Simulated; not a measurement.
## What other settings do to the phonons of LiSc (built on the sites of a database entry of ScCu)

Wanted: the effect of changed and faulty phonon settings on LiSc (built on the sites of a database entry of ScCu).

Program: an electronic-structure code. Level of theory: DFT PBEsol, scalar-relativistic, plane waves, PAW. Results are calculated unless marked as measured.

The structure was built from a prototype and need not be the compound's stable phase.

**1. Starting point**

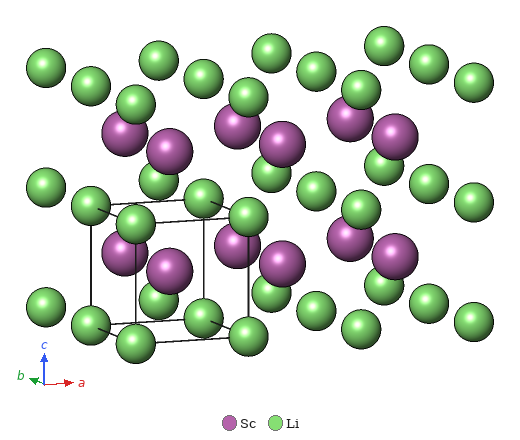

The starting structure, seen slightly off an axis (scandium purple, lithium green). 3×2×2 cells are drawn. Some periodic images of atoms are drawn too.

**2. Modes at Γ**

The cell comes from relaxations at this level that are not shown. The zone centre comes first: it holds the modes that light can see, as far as symmetry allows. No field response is asked, since the mesh shows no gap.

input.yaml reads:

```yaml
crystal:
  lattice:
    - [3.4508347799, 0.0, 0.0]
    - [0.0, 3.4508347799, 0.0]
    - [0.0, 0.0, 3.4508347799]
  atoms:
    - { symbol: Sc, position: [0.5, 0.5, 0.5] }
    - { symbol: Li, position: [0.0, 0.0, 0.0] }
kpoints:
  mp_grid: { grid: [12, 12, 12] }
hamiltonian:
  xc: pbesol
scf:
  occupations: { method: methfessel_paxton, width: 0.15 }
output:
  eigenvalues: true
phonons:
  method: dfpt
```

Started as:

```bash
$ dft run input.yaml --threads 4 --pin off --max-ram 7168MiB --backend cpu --events-out ev --progress --plain --runs-dir out
```

Numbers of over 12 decimals in the logs are rounded to 6 here.

What it wrote:

```text
Engine: dft, aarch64-unknown-linux-gnu
Pseudopotentials: kind: paw
Pseudopotential: Sc, paw, valence charge 11, recommended cutoff 420 eV (normal), Sc.paw
Pseudopotential: Li, paw, valence charge 3, recommended cutoff 420 eV (normal), Li.paw
Functional definition: PBEsol
  exchange = pbesol_x
  correlation = pbesol_c
Crystal: 2 atoms, lattice volume = 41.093 Å³
Basis set: ecut = 420 eV, 799 PW (Γ), exchange–correlation on 48×48×48 points (8 copies of the dense FFT grid, shifted against one another)
Bands: 11, of which v1, the nominal top of the filled ones, is band 7 counted from 1 (6 counted from 0)
Symmetry: 48 space group operations
k-points: 196 of 1728 (irreducible under 8 space group operations, time reversal used)
Non-local potential: Sc, projectors of the file, l = 0: 3, l = 1: 2, l = 2: 3, l = 3: 1
Non-local potential: Li, projectors of the file, l = 0: 3, l = 1: 2, l = 2: 1
PAW form: soft (Blöchl's): semilocal exchange-correlation on the pseudo side does not see the compensation charge
PAW frozen core: Sc, regenerated for the run's functional, and the local potential with it (the file was generated under x = pbe(κ = 0.804, μ = 0.219515), c = pbe(β = 0.066725))
PAW one-centre angular grid: Sc, 590 points (default); XC on 64 Gauss nodes
PAW one-centre angular grid: Li, 110 points (default); XC on 64 Gauss nodes
Initial density: superposition of atomic densities (neutral atoms: chi_scale 0, normalization atom), corrected by the library's trained network
Initial wavefunctions: pseudopotential atomic-orbital guess
Functional: x = pbesol(κ = 0.804, μ = 0.123457), c = pbesol(β = 0.046)
SCF iter   1: F=—  HF=-2313.906001 eV  |F-HF|=—  |Δ(HF+E_count)|=         —  Δρ=4.05e-3  dr2=7.17e-3  ethr=1.77e-3  ⟨swp⟩=4.0  Hψ=9934  notcnv=0
preconditioner: auto → none  [metal: Δε(μ)=0.005 eV  Ē_g=2.786 eV  σ=0.150 eV  W_gap=0.03  n_scr=6 (ndim 8)  ℏωp=11.6 eV  f_vac=0.000  D(μ)=3.03/eV (n_scr^D=32)  sad-step TF]
SCF iter   2: F=—  HF=-2313.903460 eV  |F-HF|=—  |Δ(HF+E_count)|=   2.54e-3  S|Δr|=    0.00e0  Δρ=1.46e-3  dr2=7.90e-4  ethr=5.12e-5  ⟨swp⟩=1.8  Hψ=4525  notcnv=0
SCF iter   3: F=—  HF=-2313.903190 eV  |F-HF|=—  |Δ(HF+E_count)|=   2.70e-4  S|Δr|=    0.00e0  Δρ=4.90e-4  dr2=1.04e-4  ethr=5.64e-6  ⟨swp⟩=2.1  Hψ=2449  notcnv=0
SCF iter   4: F=—  HF=-2313.903174 eV  |F-HF|=—  |Δ(HF+E_count)|=   1.62e-5  S|Δr|=    0.00e0  Δρ=1.30e-4  dr2=7.67e-6  ethr=7.46e-7  ⟨swp⟩=2.9  Hψ=3644  notcnv=0
SCF iter   5: F=—  HF=-2313.903174 eV  |F-HF|=—  |Δ(HF+E_count)|=   6.75e-7  S|Δr|=    0.00e0  Δρ=2.18e-5  dr2=1.79e-7  ethr=5.48e-8  ⟨swp⟩=2.5  Hψ=3147  notcnv=0
SCF iter   6: F=—  HF=-2313.903174 eV  |F-HF|=—  |Δ(HF+E_count)|=   6.44e-7  S|Δr|=    0.00e0  Δρ=1.63e-6  dr2=4.88e-10  ethr=1.28e-9  ⟨swp⟩=2.8  Hψ=3599  notcnv=0
SCF iter   7: F=-2313.903174 eV  HF=-2313.903174 eV  |F-HF|=2.73e-12  |Δ(HF+E_count)|=  4.72e-10  S|Δr|=    0.00e0  Δρ=1.65e-7  dr2=6.22e-12  ethr=1.00e-12  ⟨swp⟩=3.7  Hψ=9454  notcnv=0
SCF 1 converged in 7 iterations: F = -2313.903174 eV  dr2 = 6.22e-12
  greatest PAW one-centre occupation: 1.000 electrons in one spin orbital (limit 2), on the Li atom at site 1 (counted from 0), in its partial waves of l = 0
DFPT response loops at Γ: preconditioner auto → Kerker (q_TF=auto, 2.280 Å⁻¹) (partly filled bands, converged f_vac=0.000); β = 1.00, the filter's whole step (`scf.mixing.beta` (0.50) is not read by the response loops under this deck's `scf.mixing.preconditioner`; to damp them name `kerker` or `kerker_dos`, under which they read `scf.mixing.beta`, and type it under 1.00, their step now; both keys bind the ground state too); Broyden in place of MSR1
SCF converged after 7 iterations
Stability not checked: this state was not tested for a lower state beside it, because cold or Methfessel-Paxton smearing, or corrected tetrahedra, fill the levels in a way that the test cannot read (fill_not_monotonic; see scf.lower_state_search)
Free energy (F): -2313.903174 eV
Harris-Foulkes:  -2313.903174 eV  (|F-HF|=2.73e-12)
Internal energy: -2313.901359 eV  (E = F + TS)
E sigma→0 (E₀):  -2313.902720 eV
Entropy (-TS):   -0.001815 eV (-0.907 meV/atom)
Fermi energy:    6.120575 eV
--- Per-component energies (eV) ---
  E_band       = -278.357736
  E_kinetic    = 281.006156
  E_local      = -1061.583707  (includes V_loc(G=0)·N_el)
  E_nonlocal   = 51.379975
  E_hartree    = 359.373395
  E_xc         = -112.677303
  E_vxc        = -140.607150  (∫ρ·V_xc dr)
  E_paw        = -951.534418  (= ΣΔE_a)
  E_vpaw       = -127.299894  (= ΣTr[D̂ρ^β])
  E_aug_tail   = 0.000024  (compensation charges beyond the density's cutoff)
  E_ewald      = -879.994507
  E_core_change = 0.129025  (= ΣΔE_core)
  E_smearing   = -0.001815  (= −TS)
  E_closure    = -0.000000  (closes the sum)
  Σ components = -2313.903174   (vs F -2313.903174, Δ=0.00e0)
--- Band table (eV; the first three rows and the last of 196) ---
  k-point 0: bands = [... 3 lower, -22.2367, -22.2367, 1.5418, 6.1072, 6.1072, 8.7186, 8.7186, 8.7186]
  k-point 1: bands = [... 3 lower, -22.2360, -22.2360, 1.6271, 6.1087, 6.1356, 8.6074, 8.6074, 8.7252]
  k-point 2: bands = [... 3 lower, -22.2340, -22.2340, 1.8758, 6.0884, 6.2150, 8.3424, 8.3424, 8.7434]
  k-point 195: bands = [... 3 lower, -22.3314, -22.3314, 5.3863, 5.3863, 5.3863, 9.4050, 9.4050, 10.5309]
--- Phonons (Γ-DFPT): 2 representative perturbations + reference, on 196 of 1728 k-points (Σ response iterations 6) ---
  k mesh reduced under 8 symmetry operations, with k and −k counted as one. Each operation leaves every solved perturbation unchanged. A smaller set is not used because it would not reduce the number of displacements times k-points to solve
  ASR residual: 1.493e-4 → 0.000e0 eV/Å²; symmetrization residual: 1.621e-7 eV/Å²
  ASR residual per site (eV/Å²): 1.49e-4 4.69e-6
  Γ frequencies (cm⁻¹): 0.00 0.00 0.00 365.89 365.89 365.89
  non-analytic LO–TO correction: not included (Born effective charges unavailable; polar crystals: no LO–TO splitting at Γ)
```

Elapsed: 6.4 s, on 4 threads of Arm Neoverse V2, shared host; peak memory 0.57 GiB; 22 s of CPU time.

Numbers from this step:

- volume per atom: 20.55 Å³
- gap on the k-mesh: 0 eV
- sum-rule residual before enforcement: 1.49e-4 eV/Å²
- point group: m-3m
- highest optical mode at the zone centre (no LO-TO term): 365.9 cm⁻¹
- lowest optical zone-centre mode: 365.9 cm⁻¹

Patterns of degenerate modes are one choice out of their space. Modes at Γ, with each element's share of the kinetic energy:

```tsv
mode	frequency (cm⁻¹)	symmetry	Sc %	Li %
1	0.0	acoustic	87	13
2	0.0	acoustic	87	13
3	0.0	acoustic	87	13
4	365.9	T1u	13	87
5	365.9	T1u	13	87
6	365.9	T1u	13	87
```

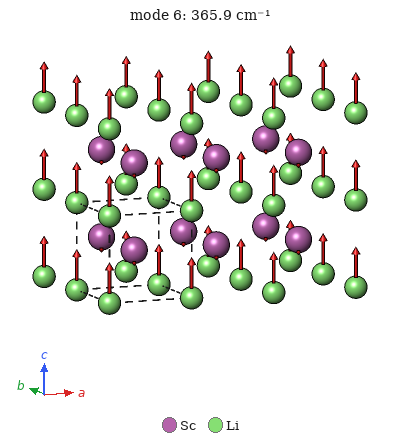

Displacement patterns of mode 6 at Γ; arrows are exaggerated. 3×2×2 cells are drawn. Some periodic images of atoms are drawn too.

Before it was imposed, the acoustic sum rule was missed by 1.5e-4 eV/Å². Small misses are needed for a sound result but don't prove that mesh and cutoff are converged. The lowest optical mode is real, 366 cm⁻¹.

**3. The dispersion**

Stability and thermal properties need the whole zone. Linear response on a 4×4×4 q mesh gives force constants as far as a supercell of that size would.

input.yaml: that of step 2 with these lines changed.

```diff
@@ -18 +18,8 @@
   method: dfpt
+  qmesh: [4, 4, 4]
+  temperatures: { t_max: 1000, t_step: 50 }
+  qpath:
+    path:
+      - [[0.0, 0.0, 0.0], [0.0, 0.5, 0.0], [0.5, 0.5, 0.0], [0.0, 0.0, 0.0], [0.5, 0.5, 0.5], [0.0, 0.5, 0.0]]
+      - [[0.5, 0.5, 0.5], [0.5, 0.5, 0.0]]
+    npoints: 10
```

What it wrote:

```text
[...]
Crystal: 2 atoms, lattice volume = 41.093 Å³
Basis set: ecut = 420 eV, 799 PW (Γ), exchange–correlation on 48×48×48 points (8 copies of the dense FFT grid, shifted against one another)
Bands: 11, of which v1, the nominal top of the filled ones, is band 7 counted from 1 (6 counted from 0)
Symmetry: 48 space group operations
k-points: 84 of 1728
[...]
SCF iter   1: F=—  HF=-2313.906020 eV  |F-HF|=—  |Δ(HF+E_count)|=         —  Δρ=4.06e-3  dr2=7.18e-3  ethr=1.77e-3  ⟨swp⟩=4.0  Hψ=4268  notcnv=0
[...]
SCF iter   7: F=-2313.903174 eV  HF=-2313.903174 eV  |F-HF|=3.18e-12  |Δ(HF+E_count)|=  4.72e-10  S|Δr|=    0.00e0  Δρ=1.74e-7  dr2=7.18e-12  ethr=1.00e-12  ⟨swp⟩=3.7  Hψ=4068  notcnv=0
SCF 1 converged in 7 iterations: F = -2313.903174 eV  dr2 = 7.18e-12
[...]
iter 1 solved again at ethr=2.62e-9 eV; its pass at ethr=3.10e-3 eV (dr2=3.67e-7 eV) is discarded
[...]
SCF iter   2: F=-2313.903174 eV  HF=-2313.903174 eV  |F-HF|=9.09e-13  |Δ(HF+E_count)|=  1.65e-10  S|Δr|=    0.00e0  Δρ=8.11e-8  dr2=2.41e-12  ethr=1.00e-12  ⟨swp⟩=3.4  Hψ=2769  notcnv=0
SCF 2 converged in 2 iterations: F = -2313.903174 eV  dr2 = 2.41e-12
phonons: the bands overlap, so this run is a metal and interpolates without the dipole-dipole term. If the crystal is really an insulator or semiconductor, its LO-TO splitting is missing
NSCF: frozen V_eff on 84 k-points
[...]
DFPT response loops at q = (0, 0, 0) (fractional): preconditioner auto → Kerker (q_TF=auto, 2.280 Å⁻¹) (partly filled bands, converged f_vac=0.000); β = 1.00, the filter's whole step (`scf.mixing.beta` (0.50) is not read by the response loops under this deck's `scf.mixing.preconditioner`; to damp them name `kerker` or `kerker_dos`, under which they read `scf.mixing.beta`, and type it under 1.00, their step now; both keys bind the ground state too); Broyden in place of MSR1
[...]
SCF converged after 7 iterations
[...]
Free energy (F): -2313.903174 eV
[...]
Internal energy: -2313.901359 eV  (E = F + TS)
E sigma→0 (E₀):  -2313.902720 eV
Entropy (-TS):   -0.001815 eV (-0.907 meV/atom)
Fermi energy:    6.120575 eV
[...]
--- Band table (eV; the first three rows and the last of 84) ---
  k-point 0: bands = [... 3 lower, -22.2367, -22.2367, 1.5418, 6.1072, 6.1072, 8.7186, 8.7186, 8.7186]
  k-point 1: bands = [... 3 lower, -22.2360, -22.2360, 1.6271, 6.1087, 6.1356, 8.6074, 8.6074, 8.7252]
  k-point 2: bands = [... 3 lower, -22.2340, -22.2340, 1.8758, 6.0884, 6.2150, 8.3424, 8.3424, 8.7434]
  k-point 83: bands = [... 3 lower, -22.3314, -22.3314, 5.3863, 5.3863, 5.3863, 9.4050, 9.4050, 10.5309]
--- Phonons (Γ-DFPT): 2 representative perturbations + reference (Σ response iterations 6) ---
  ASR residual: 1.632e-4 → 0.000e0 eV/Å²; symmetrization residual: 3.356e-7 eV/Å²
  ASR residual per site (eV/Å²): 1.63e-4 5.32e-6
  Γ frequencies (cm⁻¹): 0.00 0.00 0.00 365.89 365.89 365.89
--- Phonons (arbitrary-q DFPT): 10 irreducible q on the 4×4×4 mesh ---
  q = [0.0000, 0.0000, 0.0000] (star 1, of the zone-centre solve; hermiticity 2.27e-7, symmetrization 1.35e-12): -0.00 0.00 0.00 365.89 365.89 365.89
  q = [0.0000, 0.0000, 0.2500] (star 6, 4 solved perturbations in 1848 linear systems a pass and spin channel, the states on 588 of 1728 k-point pairs; hermiticity 1.00e-7, symmetrization 1.54e-12): 85.77 85.77 101.59 347.68 358.46 358.46
[...]
q = [0.0000, 0.2500, -0.5000] (star 12, 6 solved perturbations on 588 of 1728 k-point pairs; hermiticity 4.70e-7, symmetrization 4.59e-8): 102.38 103.06 108.42 318.76 329.40 358.38
[...]
sum rule: each row above includes the acoustic sum rule's correction from the zone centre's row sums; it moved no ω² by more than (0.99 cm⁻¹)²
  mesh force constants: q→R imaginary residual 2.10e-18; ASR residual 1.632e-4 → 0.000e0 eV/Å²; symmetrization residual 1.332e-15 eV/Å²
  interpolated dispersion: 62 rows × 6 modes
  density of states and harmonic sums: on the 20×20×20 q-mesh, interpolated from the force constants of a 4×4×4 supercell (no non-analytic term)
  largest difference from the sums on the solved wave vectors: F 1.29e-2 eV, S 1.69e-5 and C_V 4.03e-6 eV/K
  zero-point energy: 0.082991 eV/cell   skipped modes (ω ≤ 0): 3   left out of the sums: 6.25e-5 of the cell's modes: C_V's classical limit lies that fraction below 3 k_B per atom; for a crystal, a wire or a layer, F and S can be off by more, and a phonons.interpolated_qmesh denser along its periods is the remedy for the sampling
```

The job ended after 2.9 min (4 threads; peak memory 1.4 GiB; 11 min of CPU time).

This step gave:

| Quantity | Value |
| --- | --- |
| sum-rule residual before enforcement | 1.63e-4 eV/Å² |
| lowest frequency on the path | 0 cm⁻¹ |
| highest frequency on the path or at a solved wavevector | 368.2 cm⁻¹ |
| mean frequency | 223.1 cm⁻¹ |
| Debye temperature (second moment) | 465 K |
| logarithmic mean frequency | 190 cm⁻¹ |
| lowest mode on the q mesh (acoustic modes at Γ apart) | 67.7 cm⁻¹ |
| zero-point energy per atom | 41.5 meV |
| heat capacity at 300 K | 22.26 J/(mol atoms K) |
| vibrational entropy at 300 K | 28.69 J/(mol atoms K) |
| edges of the widest gap between branches, on path and mesh | 185.7, 296 cm⁻¹ |

Frequencies (cm⁻¹) solved at each irreducible wavevector; negative means imaginary. Frequencies by wavevector, by row:

```tsv
q in reciprocal lattice units	star	mode 1	mode 2	mode 3	mode 4	mode 5	mode 6
0 0 0	1	0	0	0	365.9	365.9	365.9
0 0 0.25	6	85.8	85.8	101.6	347.7	358.5	358.5
0 0 -0.5	3	113	126	126	312.4	348.2	348.2
0 0.25 0.25	12	67.7	98.7	134.1	336.7	341.6	358.3
0 0.25 -0.5	12	102.4	103.1	108.4	318.8	329.4	358.4
0 -0.5 -0.5	3	88.9	88.9	93.6	308.1	308.1	368.2
0.25 0.25 0.25	8	112	118.2	118.2	332.8	332.8	344.5
0.25 0.25 -0.5	12	93.1	125.3	154.6	309.4	326.6	340.2
0.25 -0.5 -0.5	6	143.4	143.8	143.8	299.8	299.8	336.6
-0.5 -0.5 -0.5	1	185.7	185.7	185.7	296	296	296
```

Symmetry leaves 10 wavevectors to solve. The lowest mode among them, the acoustic zeros apart, lies at q = (0, 0.25, 0.25) and is real, 67.7 cm⁻¹.

**4. Test: field response on**

The change under test: field response on. The response to a static field needs a gap. Against the base run the input also has no q mesh and a cap on SCF iterations.

input.yaml, the sections that differ from step 3:

```yaml
scf:
  occupations: { method: methfessel_paxton, width: 0.15 }
  max_iter: 90
phonons:
  method: dfpt
  dielectric: true
  rigid_motions: translations
# crystal, kpoints, hamiltonian, output: as in step 3
```

What it wrote:

```text
Engine: dft, aarch64-unknown-linux-gnu
Pseudopotentials: kind: paw
Pseudopotential: Sc, paw, valence charge 11, recommended cutoff 420 eV (normal), Sc.paw
Pseudopotential: Li, paw, valence charge 3, recommended cutoff 420 eV (normal), Li.paw
Functional definition: PBEsol
  exchange = pbesol_x
  correlation = pbesol_c
Crystal: 2 atoms, lattice volume = 41.093 Å³
Basis set: ecut = 420 eV, 799 PW (Γ), exchange–correlation on 48×48×48 points (8 copies of the dense FFT grid, shifted against one another)
Bands: 11, of which v1, the nominal top of the filled ones, is band 7 counted from 1 (6 counted from 0)
Symmetry: 48 space group operations
k-points: 196 of 1728 (irreducible under 8 space group operations, time reversal used)
Non-local potential: Sc, projectors of the file, l = 0: 3, l = 1: 2, l = 2: 3, l = 3: 1
Non-local potential: Li, projectors of the file, l = 0: 3, l = 1: 2, l = 2: 1
PAW form: soft (Blöchl's): semilocal exchange-correlation on the pseudo side does not see the compensation charge
PAW frozen core: Sc, regenerated for the run's functional, and the local potential with it (the file was generated under x = pbe(κ = 0.804, μ = 0.219515), c = pbe(β = 0.066725))
PAW one-centre angular grid: Sc, 590 points (default); XC on 64 Gauss nodes
PAW one-centre angular grid: Li, 110 points (default); XC on 64 Gauss nodes
Initial density: superposition of atomic densities (neutral atoms: chi_scale 0, normalization atom), corrected by the library's trained network
Initial wavefunctions: pseudopotential atomic-orbital guess
Functional: x = pbesol(κ = 0.804, μ = 0.123457), c = pbesol(β = 0.046)
SCF iter   1: F=—  HF=-2313.906001 eV  |F-HF|=—  |Δ(HF+E_count)|=         —  Δρ=4.05e-3  dr2=7.17e-3  ethr=1.77e-3  ⟨swp⟩=4.0  Hψ=9934  notcnv=0
preconditioner: auto → none  [metal: Δε(μ)=0.005 eV  Ē_g=2.786 eV  σ=0.150 eV  W_gap=0.03  n_scr=6 (ndim 8)  ℏωp=11.6 eV  f_vac=0.000  D(μ)=3.03/eV (n_scr^D=32)  sad-step TF]
SCF iter   2: F=—  HF=-2313.903460 eV  |F-HF|=—  |Δ(HF+E_count)|=   2.54e-3  S|Δr|=    0.00e0  Δρ=1.46e-3  dr2=7.90e-4  ethr=5.12e-5  ⟨swp⟩=1.8  Hψ=4525  notcnv=0
SCF iter   3: F=—  HF=-2313.903190 eV  |F-HF|=—  |Δ(HF+E_count)|=   2.70e-4  S|Δr|=    0.00e0  Δρ=4.90e-4  dr2=1.04e-4  ethr=5.64e-6  ⟨swp⟩=2.1  Hψ=2449  notcnv=0
SCF iter   4: F=—  HF=-2313.903174 eV  |F-HF|=—  |Δ(HF+E_count)|=   1.62e-5  S|Δr|=    0.00e0  Δρ=1.30e-4  dr2=7.67e-6  ethr=7.46e-7  ⟨swp⟩=2.9  Hψ=3644  notcnv=0
SCF iter   5: F=—  HF=-2313.903174 eV  |F-HF|=—  |Δ(HF+E_count)|=   6.75e-7  S|Δr|=    0.00e0  Δρ=2.18e-5  dr2=1.79e-7  ethr=5.48e-8  ⟨swp⟩=2.5  Hψ=3147  notcnv=0
SCF iter   6: F=—  HF=-2313.903174 eV  |F-HF|=—  |Δ(HF+E_count)|=   6.44e-7  S|Δr|=    0.00e0  Δρ=1.63e-6  dr2=4.88e-10  ethr=1.28e-9  ⟨swp⟩=2.8  Hψ=3599  notcnv=0
SCF iter   7: F=-2313.903174 eV  HF=-2313.903174 eV  |F-HF|=1.36e-12  |Δ(HF+E_count)|=  4.72e-10  S|Δr|=    0.00e0  Δρ=1.65e-7  dr2=6.22e-12  ethr=1.00e-12  ⟨swp⟩=5.0  Hψ=7927  notcnv=0
SCF 1 converged in 7 iterations: F = -2313.903174 eV  dr2 = 6.22e-12
[...]
Step failed. What follows is not a result of the run: it is the report of the last solve that finished, which converged after 7 SCF iterations.
Free energy (F): -2313.903174 eV
Harris-Foulkes:  -2313.903174 eV  (|F-HF|=1.36e-12)
Internal energy: -2313.901359 eV  (E = F + TS)
E sigma→0 (E₀):  -2313.902720 eV
Entropy (-TS):   -0.001815 eV (-0.907 meV/atom)
Fermi energy:    6.120575 eV
--- Per-component energies (eV) ---
  E_band       = -278.357736
  E_kinetic    = 281.006156
  E_local      = -1061.583707  (includes V_loc(G=0)·N_el)
  E_nonlocal   = 51.379975
  E_hartree    = 359.373395
  E_xc         = -112.677303
  E_vxc        = -140.607150  (∫ρ·V_xc dr)
  E_paw        = -951.534418  (= ΣΔE_a)
  E_vpaw       = -127.299894  (= ΣTr[D̂ρ^β])
  E_aug_tail   = 0.000024  (compensation charges beyond the density's cutoff)
  E_ewald      = -879.994507
  E_core_change = 0.129025  (= ΣΔE_core)
  E_smearing   = -0.001815  (= −TS)
  E_closure    = -0.000000  (closes the sum)
  Σ components = -2313.903174   (vs F -2313.903174, Δ=0.00e0)
--- Band table (eV; the first three rows and the last of 196) ---
  k-point 0: bands = [... 3 lower, -22.2367, -22.2367, 1.5418, 6.1072, 6.1072, 8.7186, 8.7186, 8.7186]
  k-point 1: bands = [... 3 lower, -22.2360, -22.2360, 1.6271, 6.1087, 6.1356, 8.6074, 8.6074, 8.7252]
  k-point 2: bands = [... 3 lower, -22.2340, -22.2340, 1.8758, 6.0884, 6.2150, 8.3424, 8.3424, 8.7434]
  k-point 195: bands = [... 3 lower, -22.3314, -22.3314, 5.3863, 5.3863, 5.3863, 9.4050, 9.4050, 10.5309]
End of that report.
Error: Γ-DFPT ε∞ and Z* are undefined for a ground state with partly filled bands, as here, since free carriers in a crystal screen a static homogeneous field. In a gapped crystal the cause is smearing tails, as with the default Fermi–Dirac width of 0.1 eV at gaps under some 2 eV. If the crystal has a gap, set `scf.occupations.method: fixed`, or, in a phonon run without `phonons.dynamical_quadrupoles`, leave `phonons [...]
```

Run time: 1.6 s. Hardware: 4 threads; peak memory 0.37 GiB.

The run ended with an error after its SCF cycle had converged; no result of it is taken.

The fault put into the input: a field response asked of a metal.

(Continued in part 2 of 2.)

[Logs are printed without paths, hosts, clocks, repeated set-up lines and the standing remarks that a program may print on its own settings, such as how far it seeks lower states.]

[Hosts, paths, dates, database ids (printed as entryN), source tags and the programs' standing remarks are cut or masked in the printed files.]
